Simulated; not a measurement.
**Surface bands of Ge(111)-(1x1)-Bi, top site, H below**

Which states of Ge(111)-(1x1)-Bi, top site, H below live at the surface?

Calculated with an electronic-structure code; plane-wave DFT, PBE, built-in PAW, in the first sound run; inputs show where later runs differ.

**1. Set-up**

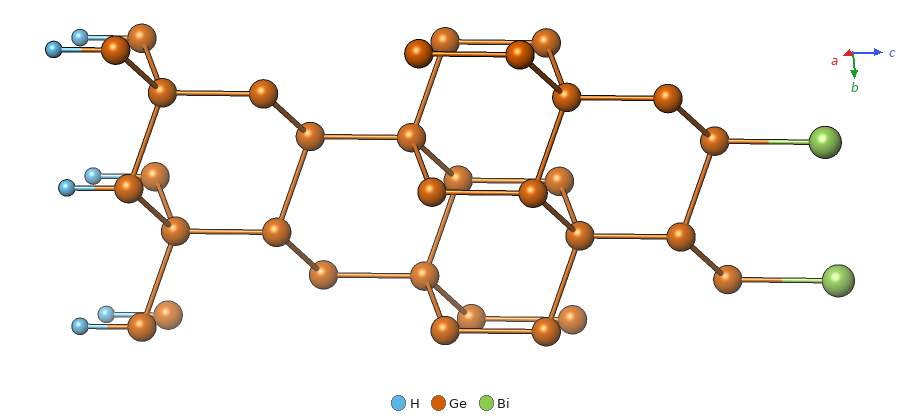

The cell as given, from the side, with the c axis across the page (hydrogen blue, germanium orange, bismuth green). 1×2×1 cells are drawn. Some periodic images of atoms are drawn too.

The cell holds 12 atoms: 1 H, 10 Ge and 1 Bi. Its edges and angles: a = 4.002 Å, b = 4.002 Å, c = 36.068 Å, α = 90.0°, β = 90.0°, γ = 120.0°. Vacuum lies along c.

**2. Relaxation**

The structure is relaxed first, because levels and dipoles at a surface follow the positions of the outer atoms.

Input file input.yaml:

```yaml
crystal:
  lattice:
    - [4.00222438, 0.0, 0.0]
    - [-2.00111219, 3.46602799, 0.0]
    - [0.0, 0.0, 36.0681607254]
  atoms:
    - { symbol: H, position: [0.0, 0.0, 0.2495275561] }
    - { symbol: Ge, position: [0.0, 0.0, 0.2911154822] }
    - { symbol: Ge, position: [0.66666667, 0.33333333, 0.3137656704] }
    - { symbol: Ge, position: [0.66666667, 0.33333333, 0.3817162352] }
    - { symbol: Ge, position: [0.33333333, 0.66666667, 0.4043664235] }
    - { symbol: Ge, position: [0.33333333, 0.66666667, 0.4723169883] }
    - { symbol: Ge, position: [0.0, 0.0, 0.4949671766] }
    - { symbol: Ge, position: [0.0, 0.0, 0.5629177414] }
    - { symbol: Ge, position: [0.66666667, 0.33333333, 0.5855679296] }
    - { symbol: Ge, position: [0.66666667, 0.33333333, 0.6535184944] }
    - { symbol: Ge, position: [0.33333333, 0.66666667, 0.6761686827] }
    - { symbol: Bi, position: [0.33333333, 0.66666667, 0.7504724439] }
kpoints:
  mp_grid: { grid: [12, 12, 1] }
hamiltonian:
  xc: pbe
scf:
  occupations: { method: fermi_dirac, width: 0.1 }
  convergence: { dr2_threshold: 1.0e-08 }
efield:
  axis: 3
  dipole_correction: true
  ramp_position: 0.97
  ramp_width: 0.06
relax:
  f_tol: 0.01
  max_steps: 60
  constraints: [{ sites: [1, 2, 3, 4] }]
output:
  write_potential: true
  write_density: true
  volumetric_format: npy
```

The run is started by

```console
$ dft run input.yaml --threads 4 --pin off --max-ram 12288MiB --backend cpu --events-out ev --progress --plain --runs-dir out
```

Numbers of over 12 decimals in the logs are rounded to 6 here.

Output:

```text
Engine: dft, aarch64-unknown-linux-gnu
Pseudopotentials: kind: paw
Pseudopotential: H, paw, valence charge 1, recommended cutoff 420 eV (normal), H.paw
Pseudopotential: Ge, paw, valence charge 14, recommended cutoff 420 eV (normal), Ge.paw
Pseudopotential: Bi, paw, valence charge 15, recommended cutoff 420 eV (normal), Bi.paw
Functional definition: PBE
  parameter kappa = 0.804
  parameter beta = 0.066725
  exchange = pbe_x(kappa = kappa, mu = beta*pi^2/3)
  correlation = pbe_c(beta = beta)
Crystal: 12 atoms, lattice volume = 500.331 Å³
Basis set: ecut = 420 eV, 9841 PW (Γ), exchange–correlation on 54×54×486 points (8 copies of the dense FFT grid, shifted against one another)
Bands: 94, of which v1, the nominal top of the filled ones, is band 78 counted from 1 (77 counted from 0)
Symmetry: 6 space group operations
Space group: P3m1 (ITA 156), of the structure as read, at distance tolerance 7.9e-5 Å
k-points: 19 of 144 (time reversal used)
Non-local potential: H, projectors of the file, l = 0: 2, l = 1: 1
Non-local potential: Ge, projectors of the file, l = 0: 2, l = 1: 2, l = 2: 3, l = 3: 1
Non-local potential: Bi, projectors of the file, l = 0: 2, l = 1: 2, l = 2: 2, l = 3: 2
PAW form: soft (Blöchl's): semilocal exchange-correlation on the pseudo side does not see the compensation charge
PAW one-centre angular grid: H, 110 points (default); XC on 64 Gauss nodes
PAW one-centre angular grid: Ge, 590 points (default); XC on 64 Gauss nodes
PAW one-centre angular grid: Bi, 590 points (default); XC on 64 Gauss nodes
Initial density: superposition of atomic densities (neutral atoms: chi_scale 0, normalization atom), corrected by the library's trained network
Initial wavefunctions: pseudopotential atomic-orbital guess
Functional: x = pbe(κ = 0.804, μ = 0.219515), c = pbe(β = 0.066725)
SCF iter   1: F=—  HF=-55361.382499 eV  |F-HF|=—  |Δ(HF+E_count)|=         —  Δρ=1.46e-3  dr2=4.01e-2  ethr=1.77e-3  p=0.005 e·Å  D=1.68e-3 V/Å  ΔV_dip=-0.06 eV  dr2_dipole=1.34e-2  V_vac-E_F(+/−)=4.11/4.17 eV  ⟨swp⟩=6.5  Hψ=6744  notcnv=0  defer=22
efield: sawtooth ramp at fractional position 0.9700 (set: `efield.ramp_position`, or a place that a band, a saddle search or an elastic batch's reference lends), width 0.0600; the density the first Hamiltonian is built on has a dipole p = 0.005 e·Å; the dipole correction subtracts the counter field D = 1.68e-3 V/Å, which shifts the + side's vacuum level by -0.06 eV against the − side's; the planar-averaged density in the ramp window peaks in size at 3.1e-5 e/Å³
preconditioner: auto → LDOS  [metal: Δε(μ)=0.115 eV  Ē_g=21.974 eV  σ=0.100 eV  W_gap=0.27  n_scr=114 (ndim 8)  ℏωp=20.7 eV  f_vac=0.447  D(μ)=1.23/eV (n_scr^D=6)  β→1.0]
SCF iter   2: F=—  HF=-55361.426019 eV  |F-HF|=—  |Δ(HF+E_count)|=   4.35e-2  Δρ=2.11e-3  dr2=4.64e-1  ethr=2.57e-5  p=0.067 e·Å  D=2.43e-2 V/Å  ΔV_dip=-0.88 eV  dr2_dipole=1.94e-1  V_vac-E_F(+/−)=4.02/4.90 eV  ⟨swp⟩=3.0  Hψ=3028  notcnv=0  defer=64
SCF iter   3: F=—  HF=-55361.376064 eV  |F-HF|=—  |Δ(HF+E_count)|=   5.00e-2  Δρ=5.46e-4  dr2=1.28e-2  ethr=2.57e-5  p=-0.004 e·Å  D=-1.62e-3 V/Å  ΔV_dip=0.06 eV  dr2_dipole=2.98e-3  V_vac-E_F(+/−)=4.07/4.01 eV  ⟨swp⟩=3.2  Hψ=3811  notcnv=0  defer=60
SCF iter   4: F=—  HF=-55361.374741 eV  |F-HF|=—  |Δ(HF+E_count)|=   1.32e-3  Δρ=2.90e-4  dr2=3.88e-3  ethr=8.18e-6  p=0.009 e·Å  D=3.11e-3 V/Å  ΔV_dip=-0.11 eV  dr2_dipole=6.70e-4  V_vac-E_F(+/−)=4.10/4.21 eV  ⟨swp⟩=2.0  Hψ=2190  notcnv=0  defer=48
SCF iter   5: F=—  HF=-55361.374189 eV  |F-HF|=—  |Δ(HF+E_count)|=   5.52e-4  Δρ=1.01e-4  dr2=3.77e-4  ethr=2.48e-6  p=0.006 e·Å  D=2.10e-3 V/Å  ΔV_dip=-0.08 eV  dr2_dipole=1.85e-4  V_vac-E_F(+/−)=4.09/4.16 eV  ⟨swp⟩=2.0  Hψ=1984  notcnv=0  defer=48
SCF iter   6: F=—  HF=-55361.374148 eV  |F-HF|=—  |Δ(HF+E_count)|=   4.13e-5  Δρ=5.02e-5  dr2=9.15e-5  ethr=2.42e-7  p=0.007 e·Å  D=2.51e-3 V/Å  ΔV_dip=-0.09 eV  dr2_dipole=4.00e-5  V_vac-E_F(+/−)=4.09/4.18 eV  ⟨swp⟩=2.0  Hψ=2047  notcnv=0  defer=48
SCF iter   7: F=—  HF=-55361.373882 eV  |F-HF|=—  |Δ(HF+E_count)|=   2.66e-4  Δρ=1.69e-5  dr2=5.09e-6  ethr=5.86e-8  p=0.007 e·Å  D=2.62e-3 V/Å  ΔV_dip=-0.09 eV  dr2_dipole=3.17e-7  V_vac-E_F(+/−)=4.09/4.18 eV  ⟨swp⟩=2.0  Hψ=1991  notcnv=0  defer=48
SCF iter   8: F=—  HF=-55361.374047 eV  |F-HF|=—  |Δ(HF+E_count)|=   1.65e-4  Δρ=8.73e-6  dr2=1.09e-6  ethr=3.26e-9  p=0.007 e·Å  D=2.63e-3 V/Å  ΔV_dip=-0.09 eV  dr2_dipole=5.10e-7  V_vac-E_F(+/−)=4.09/4.18 eV  ⟨swp⟩=2.1  Hψ=2171  notcnv=0  defer=48
SCF iter   9: F=—  HF=-55361.374047 eV  |F-HF|=—  |Δ(HF+E_count)|=   4.71e-7  Δρ=3.45e-6  dr2=1.69e-7  ethr=6.96e-10  p=0.007 e·Å  D=2.60e-3 V/Å  ΔV_dip=-0.09 eV  dr2_dipole=9.88e-9  V_vac-E_F(+/−)=4.09/4.18 eV  ⟨swp⟩=2.0  Hψ=2019  notcnv=0  defer=48
SCF iter  10: F=—  HF=-55361.374047 eV  |F-HF|=—  |Δ(HF+E_count)|=   6.12e-8  Δρ=1.33e-6  dr2=2.11e-8  ethr=1.08e-10  p=0.007 e·Å  D=2.60e-3 V/Å  ΔV_dip=-0.09 eV  dr2_dipole=6.31e-12  V_vac-E_F(+/−)=4.09/4.18 eV  ⟨swp⟩=2.0  Hψ=2138  notcnv=0  defer=48
SCF iter  11: F=-55361.374047 eV  HF=-55361.374047 eV  |F-HF|=1.24e-9  |Δ(HF+E_count)|=   5.07e-9  Δρ=6.03e-7  dr2=4.29e-9  ethr=6.41e-12  p=0.007 e·Å  D=2.60e-3 V/Å  ΔV_dip=-0.09 eV  dr2_dipole=3.58e-11  V_vac-E_F(+/−)=4.09/4.18 eV  ⟨swp⟩=9.0  Hψ=10530  notcnv=0
SCF 1 converged in 11 iterations: F = -55361.374047 eV  dr2 = 4.29e-9
  greatest PAW one-centre occupation: 0.998 electrons in one spin orbital (limit 2), on the Ge atom at site 9 (counted from 0), in its partial waves of l = 2
relax step   1: F+E_penalty+E_count = -55361.37404744 eV  Δ(F+E_penalty+E_count) = +0.000e0 eV  max|allowed force component| = 9.325e-1 eV/Å  Δτ_max = 0.0000 Å  (11 SCF iters, accepted)
Initial density: handed on by an earlier stage of this run
Initial wavefunctions: those handed on with the density
iter 1 solved again at ethr=4.48e-5 eV; its pass at ethr=3.10e-3 eV (dr2=6.99e-2 eV) is discarded
SCF iter   1: F=—  HF=-55361.444429 eV  |F-HF|=—  |Δ(HF+E_count)|=         —  Δρ=4.32e-3  dr2=7.32e-2  ethr=4.48e-5  p=0.007 e·Å  D=2.60e-3 V/Å  ΔV_dip=-0.09 eV  dr2_dipole=5.80e-3  V_vac-E_F(+/−)=4.10/4.19 eV  ⟨swp⟩=1.8  Hψ=6391  notcnv=0  defer=33
[...]
SCF iter  11: F=-55361.453778 eV  HF=-55361.453778 eV  |F-HF|=2.64e-9  |Δ(HF+E_count)|=  6.04e-10  Δρ=6.40e-7  dr2=5.70e-9  ethr=6.41e-12  p=0.015 e·Å  D=5.57e-3 V/Å  ΔV_dip=-0.20 eV  dr2_dipole=2.11e-11  V_vac-E_F(+/−)=4.04/4.24 eV  ⟨swp⟩=7.0  Hψ=9897  notcnv=0
SCF 3 converged in 11 iterations: F = -55361.453778 eV  dr2 = 5.70e-9
relax step   3: F+E_penalty+E_count = -55361.45377769 eV  Δ(F+E_penalty+E_count) = -1.334e-2 eV  max|allowed force component| = 7.287e-2 eV/Å  Δτ_max = 0.1033 Å  (11 SCF iters, accepted)
[...]
relax step   4: F+E_penalty+E_count = -55361.45432156 eV  Δ(F+E_penalty+E_count) = -5.439e-4 eV  max|allowed force component| = 3.835e-2 eV/Å  Δτ_max = 0.0262 Å  (9 SCF iters, accepted)
SCF iter   1: F=—  HF=-55361.454550 eV  |F-HF|=—  |Δ(HF+E_count)|=         —  Δρ=1.81e-4  dr2=9.05e-5  ethr=5.91e-7  p=0.015 e·Å  D=5.60e-3 V/Å  ΔV_dip=-0.20 eV  dr2_dipole=2.87e-9  V_vac-E_F(+/−)=4.04/4.24 eV  ⟨swp⟩=2.2  Hψ=2893  notcnv=0  defer=61
efield: sawtooth ramp at fractional position 0.9700 (set: `efield.ramp_position`, or a place that a band, a saddle search or an elastic batch's reference lends), width 0.0600; the density the first Hamiltonian is built on has a dipole p = 0.015 e·Å; the dipole correction subtracts the counter field D = 5.60e-3 V/Å, which shifts the + side's vacuum level by -0.20 eV against the − side's; the planar-averaged density in the ramp window peaks in size at 6.8e-6 e/Å³
preconditioner: auto → LDOS  [metal: Δε(μ)=0.085 eV  Ē_g=21.919 eV  σ=0.100 eV  W_gap=0.21  n_scr=114 (ndim 8)  ℏωp=20.7 eV  f_vac=0.436  D(μ)=1.34/eV (n_scr^D=6)  β→1.0]
SCF iter   2: F=—  HF=-55361.454282 eV  |F-HF|=—  |Δ(HF+E_count)|=   2.68e-4  Δρ=5.30e-5  dr2=1.20e-4  ethr=5.80e-8  p=0.015 e·Å  D=5.42e-3 V/Å  ΔV_dip=-0.20 eV  dr2_dipole=8.55e-7  V_vac-E_F(+/−)=4.04/4.24 eV  ⟨swp⟩=2.9  Hψ=3678  notcnv=0  defer=61
SCF iter   3: F=—  HF=-55361.454290 eV  |F-HF|=—  |Δ(HF+E_count)|=   8.23e-6  Δρ=4.76e-5  dr2=1.82e-4  ethr=5.80e-8  p=0.016 e·Å  D=5.87e-3 V/Å  ΔV_dip=-0.21 eV  dr2_dipole=2.23e-5  V_vac-E_F(+/−)=4.04/4.25 eV  ⟨swp⟩=2.1  Hψ=3179  notcnv=0  defer=61
SCF iter   4: F=—  HF=-55361.454267 eV  |F-HF|=—  |Δ(HF+E_count)|=   2.37e-5  Δρ=1.84e-5  dr2=1.21e-5  ethr=5.80e-8  p=0.015 e·Å  D=5.54e-3 V/Å  ΔV_dip=-0.20 eV  dr2_dipole=1.06e-7  V_vac-E_F(+/−)=4.04/4.24 eV  ⟨swp⟩=2.0  Hψ=1945  notcnv=0  defer=61
SCF iter   5: F=—  HF=-55361.454431 eV  |F-HF|=—  |Δ(HF+E_count)|=   1.64e-4  Δρ=5.33e-6  dr2=1.28e-6  ethr=7.74e-9  p=0.015 e·Å  D=5.59e-3 V/Å  ΔV_dip=-0.20 eV  dr2_dipole=1.72e-8  V_vac-E_F(+/−)=4.04/4.24 eV  ⟨swp⟩=2.0  Hψ=1981  notcnv=0  defer=61
SCF iter   6: F=—  HF=-55361.454430 eV  |F-HF|=—  |Δ(HF+E_count)|=   1.84e-7  Δρ=1.43e-6  dr2=2.46e-8  ethr=8.21e-10  p=0.015 e·Å  D=5.56e-3 V/Å  ΔV_dip=-0.20 eV  dr2_dipole=1.58e-10  V_vac-E_F(+/−)=4.04/4.24 eV  ⟨swp⟩=2.0  Hψ=1996  notcnv=0  defer=61
SCF iter   7: F=-55361.454431 eV  HF=-55361.454430 eV  |F-HF|=5.88e-9  |Δ(HF+E_count)|=   1.45e-8  Δρ=6.56e-7  dr2=3.68e-9  ethr=6.41e-12  p=0.015 e·Å  D=5.55e-3 V/Å  ΔV_dip=-0.20 eV  dr2_dipole=5.00e-12  V_vac-E_F(+/−)=4.04/4.24 eV  ⟨swp⟩=8.9  Hψ=10582  notcnv=0
SCF 5 converged in 7 iterations: F = -55361.454431 eV  dr2 = 3.68e-9
relax step   5: F+E_penalty+E_count = -55361.45443050 eV  Δ(F+E_penalty+E_count) = -1.089e-4 eV  max|allowed force component| = 3.102e-3 eV/Å  Δτ_max = 0.0047 Å  (7 SCF iters, accepted)
NSCF: frozen V_eff on 19 k-points
the band table was solved once a step of the walk had ended and its energy, with any forces and stress, was formed, with the checks that follow a solve (8526 applications of the Hamiltonian). They found nothing against the state; the energy, forces and stress were not computed again (output.eigenvalues in the input reference)
WARN: The output density's exchange-correlation potential varies sharply where the density is thin. Do not read a vacuum level from v_tot or v_xc, or from such a field of the output density. On a cell that repeats whose density bears no net charge and no dipole along the vacuum's axis use v_es (v_loc + v_h of the components); under efield.dipole_correction with no amplitude use v_es + v_field, which holds any externa [...]
SCF converged after 7 iterations
Free energy (F): -55361.454431 eV
Harris-Foulkes:  -55361.454430 eV  (|F-HF|=5.88e-9)
Internal energy: -55361.413282 eV  (E = F + TS)
E sigma→0 (E₀):  -55361.433856 eV
Entropy (-TS):   -0.041149 eV (-3.429 meV/atom)
Fermi energy:    2.555885 eV
Dipole field:    D = 0.005556 V/Å  (p = 0.015363 e·Å, saw-weighted, corrected)
Work function:   Φ+ = 4.0393 eV   Φ− = 4.2396 eV
Levels:          The Fermi level and band energies are counted from a zero that moves with the ramp; work functions are not
--- Per-component energies (eV) ---
  E_band       = -2530.788634
  E_kinetic    = 1425.159275
  E_local      = -247801.074740  (includes V_loc(G=0)·N_el)
  E_nonlocal   = 4745.966432
  E_hartree    = 121656.615019
  E_xc         = -912.826893
  E_vxc        = -797.620668  (∫ρ·V_xc dr)
  E_paw        = -30862.335773  (= ΣΔE_a)
  E_vpaw       = -3416.106176  (= ΣTr[D̂ρ^β])
  E_aug_tail   = 0.001495  (compensation charges beyond the density's cutoff)
  E_efield     = 0.000043  (sawtooth field / dipole correction)
  E_vefield    = -0.337783  (∫n·V_field dr)
  E_ewald      = 96387.081860
  E_smearing   = -0.041149  (= −TS)
  E_closure    = -0.000000  (closes the sum)
  Σ components = -55361.454431   (vs F -55361.454431, Δ=0.00e0)
--- Forces (eV/Å), atoms counted from 1 ---
  atom   1  H     -0.00000000    -0.00000000     0.00002003
  atom   2  Ge     0.00000000     0.00000000    -0.00817336
  atom   3  Ge     0.00000000    -0.00000000    -0.19897002
  atom   4  Ge    -0.00000000     0.00000000    -0.07092356
  atom   5  Ge    -0.00000000    -0.00000000     0.27749863
  atom   6  Ge     0.00000000     0.00000000     0.00310236
  atom   7  Ge     0.00000000    -0.00000000    -0.00062805
  atom   8  Ge    -0.00000000     0.00000000    -0.00104794
  atom   9  Ge     0.00000000    -0.00000000    -0.00014874
  atom  10  Ge     0.00000000     0.00000000     0.00017638
  atom  11  Ge     0.00000000    -0.00000000    -0.00039333
  atom  12  Bi    -0.00000000     0.00000000    -0.00046683
  max |Σ_I F_I| component: 4.55e-5 eV/Å
--- Band table (eV; the first three rows and the last of 19) ---
  k-point 0: bands = [... 74 lower, 2.2890, 2.6056, 2.6056, 2.8907, 2.9542, 3.2406, 3.4966, 3.5950, ... 12 higher]
  k-point 1: bands = [... 74 lower, 1.9060, 2.1508, 2.4755, 3.5784, 3.6934, 3.9718, 4.1262, 4.3012, ... 12 higher]
  k-point 2: bands = [... 74 lower, 1.6619, 1.8111, 2.1487, 3.0938, 3.7955, 4.3075, 4.3680, 4.5198, ... 12 higher]
  k-point 18: bands = [... 74 lower, 0.0913, 0.1023, 0.7378, 1.1731, 1.2457, 4.3637, 4.4280, 4.4926, ... 12 higher]
--- Relaxed structure (5 steps of the walk, 5 accepted, 0 SCFs on fresh bases) ---
  F+E_penalty+E_count = -55361.45443050 eV   max|allowed force component| = 3.102e-3 eV/Å
  atoms:
    - { symbol: H, position: [-1.3615597174673895e-18, -6.100039088941636e-19, 0.247944] }
    - { symbol: Ge, position: [0.0, 0.0, 0.2911154822] }
    - { symbol: Ge, position: [0.666667, 0.333333, 0.3137656704] }
    - { symbol: Ge, position: [0.666667, 0.333333, 0.3817162352] }
    - { symbol: Ge, position: [0.333333, 0.666667, 0.404366] }
    - { symbol: Ge, position: [0.333333, 0.666667, 0.473340] }
    - { symbol: Ge, position: [1.942368620388769e-18, 8.702170281259747e-19, 0.497227] }
    - { symbol: Ge, position: [2.789642346157209e-18, 1.2498113110586657e-18, 0.566163] }
    - { symbol: Ge, position: [0.666667, 0.333333, 0.590106] }
    - { symbol: Ge, position: [0.666667, 0.333333, 0.659210] }
    - { symbol: Ge, position: [0.333333, 0.666667, 0.683696] }
    - { symbol: Bi, position: [0.333333, 0.666667, 0.759210] }
```

Run time: 2.4 min. Hardware: 4 threads of Arm Neoverse V1, shared host; peak memory 1.6 GiB.

The steps of the relaxation:

| step | energy less that of the first step (eV) | largest force component (eV/Å) |
| --- | --- | --- |
| 1 | 0.0000 | 0.9325 |
| 2 | -0.0664 | 0.2565 |
| 3 | -0.0797 | 0.0729 |
| 4 | -0.0803 | 0.0384 |
| 5 | -0.0804 | 0.0031 |

The run keeps the 6 symmetry operations that it works with, so distortions that break them were not tested.

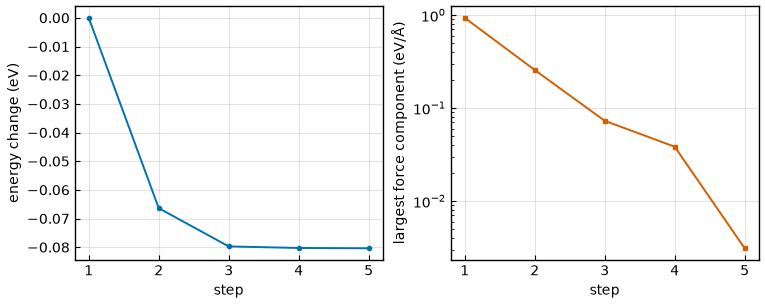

Energy and largest force along the relaxation.

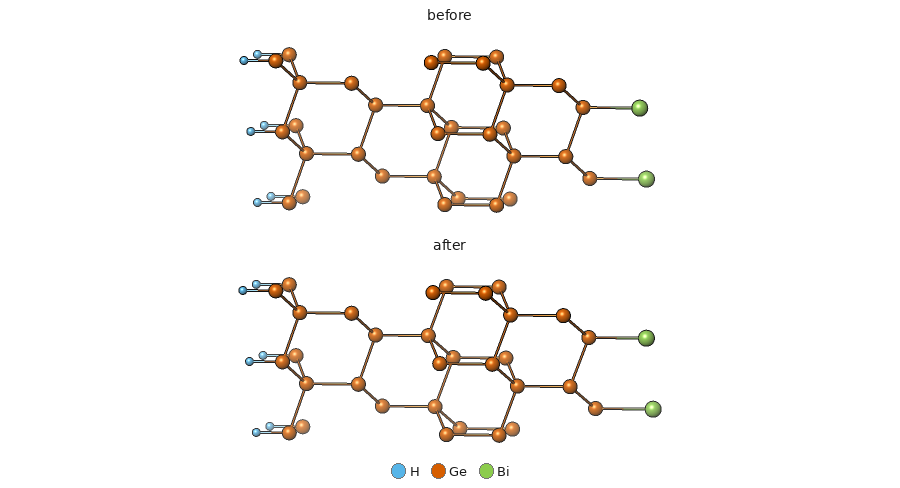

Before and after, at one scale.

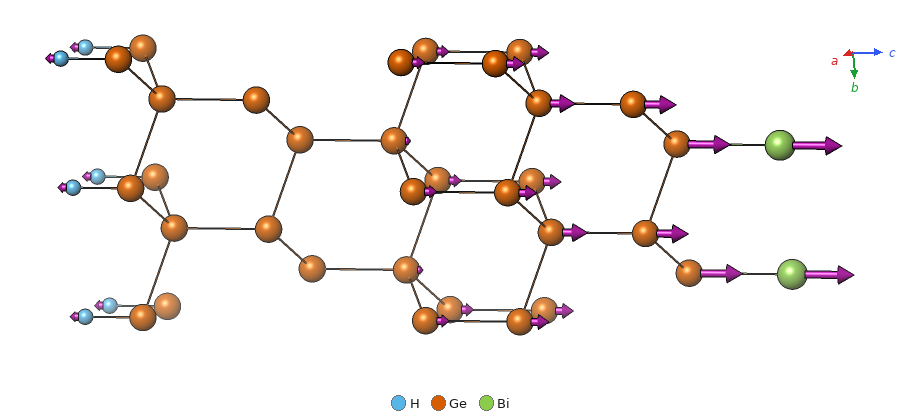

Displacements in the relaxation, exaggerated; the longest in the cell stands for 0.32 Å. 1×2×1 cells are drawn. Some periodic images of atoms are drawn too.

The atoms that moved most (Å):

| atom | dx | dy | dz | length |
| --- | --- | --- | --- | --- |
| Bi12 | 0.000 | 0.000 | 0.315 | 0.315 |
| Ge11 | 0.000 | 0.000 | 0.271 | 0.271 |
| Ge10 | 0.000 | 0.000 | 0.205 | 0.205 |
| Ge9 | 0.000 | 0.000 | 0.164 | 0.164 |
| Ge8 | 0.000 | 0.000 | 0.117 | 0.117 |
| Ge7 | 0.000 | 0.000 | 0.082 | 0.082 |
| H1 | 0.000 | 0.000 | -0.057 | 0.057 |
| Ge6 | 0.000 | 0.000 | 0.037 | 0.037 |

This step gave:

```yaml
energy_at_zero_smearing: -55361.4339 eV
work_function_upper_face: 4.039 eV
work_function_lower_face: 4.240 eV
dipole_along_the_normal: 0.01536 e·Å
step_between_the_vacuum_levels: -0.2004 eV
```

The relaxation took 5 steps and lowered the energy by 0.080 eV; the largest force on the free atoms ends at 0.0031 eV/Å.

The work function of the upper face is 4.04 eV.

(Part 1 of 3 ends here.)

[Logs are printed without paths, hosts, clocks, repeated set-up lines and the standing remarks that a program may print on its own settings, such as how far it seeks lower states.]

[Hosts, paths, dates, database ids (printed as entryN), source tags and the programs' standing remarks are cut or masked in the printed files.]

[Maps of the electrostatic potential energy from the program leave out the sawtooth potential of an applied field or a dipole correction, so their vacuum need not be flat; planar profiles and work functions include it.]
